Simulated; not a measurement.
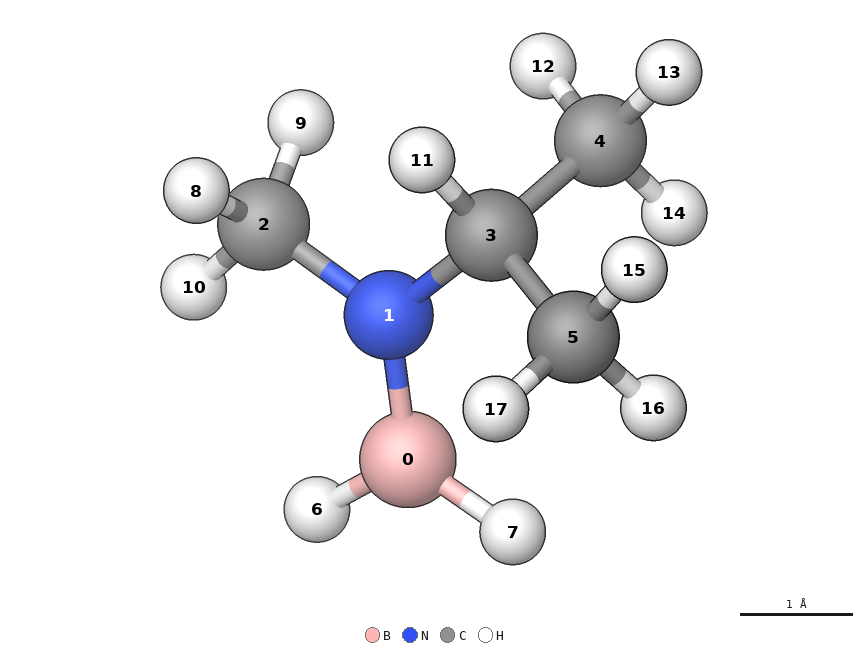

The structure as it stands in the input. Atoms are numbered from 0, in the order of the input.

The calculation was set up as follows.

```yaml
crystal:
  periodic: [false, false, false]
  atoms:
    - {symbol: B, position_ang: [-0.818737, -0.919219, 1.466323]}
    - {symbol: N, position_ang: [-0.271697, -0.768875, 0.202021]}
    - {symbol: C, position_ang: [0.142865, -1.908916, -0.588867]}
    - {symbol: C, position_ang: [0.008650, 0.511253, -0.456404]}
    - {symbol: C, position_ang: [1.452768, 0.936994, -0.223396]}
    - {symbol: C, position_ang: [-0.953584, 1.613051, -0.057056]}
    - {symbol: H, position_ang: [-0.959015, -2.028199, 1.897404]}
    - {symbol: H, position_ang: [-1.139895, 0.034656, 2.109778]}
    - {symbol: H, position_ang: [-0.405370, -1.943938, -1.537125]}
    - {symbol: H, position_ang: [1.211576, -1.866713, -0.824527]}
    - {symbol: H, position_ang: [-0.050748, -2.827158, -0.037643]}
    - {symbol: H, position_ang: [-0.124738, 0.332362, -1.531578]}
    - {symbol: H, position_ang: [2.158071, 0.156239, -0.514908]}
    - {symbol: H, position_ang: [1.689093, 1.833708, -0.801085]}
    - {symbol: H, position_ang: [1.608506, 1.159261, 0.835302]}
    - {symbol: H, position_ang: [-0.786362, 2.486648, -0.691094]}
    - {symbol: H, position_ang: [-0.808391, 1.917306, 0.980263]}
    - {symbol: H, position_ang: [-1.990492, 1.292941, -0.175408]}
basis:
  gaussian: {orbitals: "6-31G*"}
hamiltonian: {xc: {name: r2SCAN}, dispersion: rvv10}
md: {timestep: 1 fs, n_steps: 30, ensemble: nvt_nose_hoover, temperature: 500, initial_velocities: maxwell_boltzmann, seed: 451}
```

Command:

```sh
dft run in.yaml --threads 4 --pin off --events-out ev --progress --plain --max-ram 11315MiB
```

What the program printed (its end):

```
mean field -6503.95052801 eV, -239.0157733684 hartree, gradient 1.3e-5 eV, S^2 0.000000; 1 other end points of the search recorded, 0 dependent functions left out
the calculation of the forces begins
reference -6503.95053632 eV, -239.0157736739 hartree; 24, 24 occupied and 90, 90 virtual orbitals, 1525 factors
md step    30: t =    30.00 fs  T =   199.2 K  F+E_penalty+E_count = -6503.95052801 eV  E_kin = 0.411930 eV  conserved = -6503.55722341 eV  (49 SCF iters)
Total energy: -6503.95053632 eV, -239.0157736739 hartree
Atom 0 at    -0.881553    -0.949027     1.451793 Å, force     0.099193    -1.058746    -0.053421 eV/Å
Atom 1 at    -0.270130    -0.796305     0.208546 Å, force     0.282018     0.866160     0.537589 eV/Å
Atom 2 at     0.128944    -1.951645    -0.553707 Å, force    -0.039901    -1.656994     1.463500 eV/Å
Atom 3 at     0.065334     0.518191    -0.418742 Å, force    -2.121136    -1.150543    -1.531196 eV/Å
Atom 4 at     1.480979     1.048526    -0.283663 Å, force     0.395301    -2.950299     0.395295 eV/Å
Atom 5 at    -0.946256     1.607414    -0.042737 Å, force     0.625455    -0.104937     0.363786 eV/Å
Atom 6 at    -1.143388    -2.125600     1.800763 Å, force     0.151591     1.108941    -0.130918 eV/Å
Atom 7 at    -1.079229     0.026679     2.089051 Å, force    -0.246346     0.170610     0.395272 eV/Å
Atom 8 at     0.147167    -1.735220    -1.595962 Å, force     0.239012     0.208840    -1.147646 eV/Å
Atom 9 at     1.120990    -2.356412    -0.199034 Å, force    -0.677554     0.300006    -0.559613 eV/Å
Atom 10 at    -0.646260    -2.747076    -0.383468 Å, force     0.782224     0.429957    -0.179455 eV/Å
Atom 11 at    -0.205386     0.262377    -1.523084 Å, force     0.942416     0.727635     1.249864 eV/Å
Atom 12 at     2.093970     0.489226    -1.015853 Å, force     0.289732     0.522191     0.335277 eV/Å
Atom 13 at     1.391359     2.057516    -0.517980 Å, force     0.512934     2.122659    -0.610551 eV/Å
Atom 14 at     1.924191     0.917960     0.739137 Å, force    -0.550371     0.099852    -0.669286 eV/Å
Atom 15 at    -1.011513     2.301210    -0.882979 Å, force     0.032811     0.255304    -0.034723 eV/Å
Atom 16 at    -0.533280     2.155459     0.831235 Å, force    -0.792553    -0.155841    -0.122307 eV/Å
Atom 17 at    -1.937537     1.166499     0.112509 Å, force     0.075173     0.265205     0.298532 eV/Å
Dipole moment:     0.205050     0.121977    -0.386749 e Å
```

Self-consistency was reached.

Run time: the run behind this (18 atoms in its input) needed 2.5 min (wall time) on 4 threads of Arm Neoverse V2. The host was shared with other jobs. The program was a development build.
